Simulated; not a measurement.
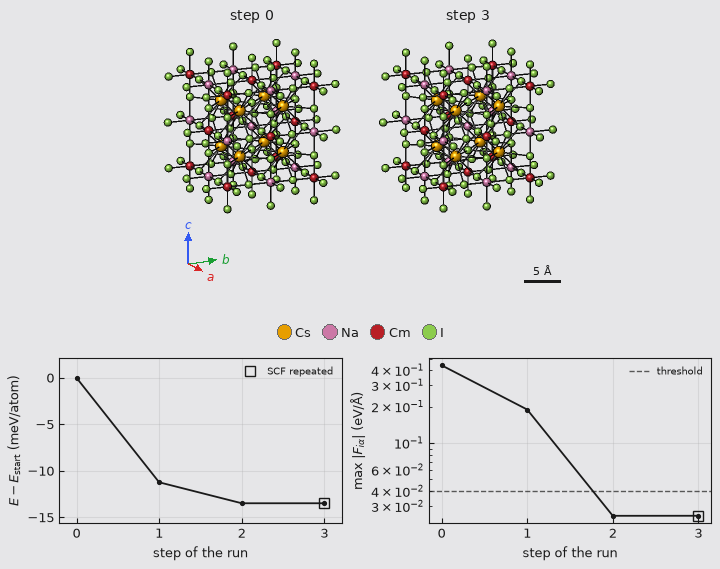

First and last geometry of a relaxation of a crystal of Cs₂NaCmI₆ (built on the elpasolite type) (coarse preliminary run), with the history of the run. A ball-and-stick model of the conventional cell (4 times the calculation's cell), seen slightly off an axis. Lengths and directions refer to the drawn axes.

All numbers below come from DFT PBE+U, scalar-relativistic, plane waves, PAW.

The input:
```yaml
crystal:
  lattice:
    - [0.0, 6.6258399505, 6.6258399505]
    - [6.6258399505, 0.0, 6.6258399505]
    - [6.6258399505, 6.6258399505, 0.0]
  atoms:
    - { symbol: Cs, position: [0.25, 0.25, 0.25] }
    - { symbol: Cs, position: [0.75, 0.75, 0.75] }
    - { symbol: Na, position: [0.5, 0.5, 0.5] }
    - { symbol: Cm, position: [0.0, 0.0, 0.0], spin: 7.63 }
    - { symbol: I, position: [0.755, 0.245, 0.245] }
    - { symbol: I, position: [0.245, 0.755, 0.755] }
    - { symbol: I, position: [0.245, 0.755, 0.245] }
    - { symbol: I, position: [0.755, 0.245, 0.755] }
    - { symbol: I, position: [0.245, 0.245, 0.755] }
    - { symbol: I, position: [0.755, 0.755, 0.245] }
basis:
  ecutwfc: 420
  ecutrho_ratio: 4
kpoints:
  mp_grid: { grid: [4, 4, 4] }
hamiltonian:
  xc: pbe
  hubbard: { sites: [{ species: Cm, l: f, u_eff: 4.0 }] }
scf:
  occupations: { method: gaussian, width: 0.05 }
  lower_state_search: "off"
output:
  forces: true
  stress: true
  eigenvalues: true
  populations: true
magnetization:
  spin_polarized: true
relax:
  f_tol: 0.04
  max_steps: 40
checkpoint:
  read: start.run
  write: ck
  compress: false
  write_wavefunctions: false
  write_every: 100000
```

> What do the curves and the structures tell?

It converged. After 2 accepted moves (3 points after the start) the energy has fallen by 13.5 meV per atom. Largest force component: 0.44 eV/Å at the start, 0.025 eV/Å at the end. 1 step only repeated the SCF at the same geometry. The largest moves, 0.10 Å, are those of I5, I6, I7, I8, I9 and I10. I10 goes along +c. Cm and Cs and Na stay in place. The lattice vectors keep their values. Some distances before and after: Cm4–I10 3.247 → 3.143 Å, Na3–I10 3.379 → 3.483 Å. Bond angles that change, for instance: Cs1–I6–Cs1 178.4° → 175.8°. The space group stays Fm-3m (No. 225). The run may lie on a higher electronic state than the lowest, so the end point isn't shown to be the ground-state structure.

```
step  E − E(0), meV/atom  largest force component, eV/Å                         note
   0                0.00                         0.4396                             
   1              -11.22                         0.1892                             
   2              -13.48                         0.0250                             
   3              -13.48                         0.0250  same geometry, SCF repeated
```

The PBE+U relaxation behind this (10 atoms in its input) took 80 s of wall time on 4 threads (processor not recorded). The program was a development build.
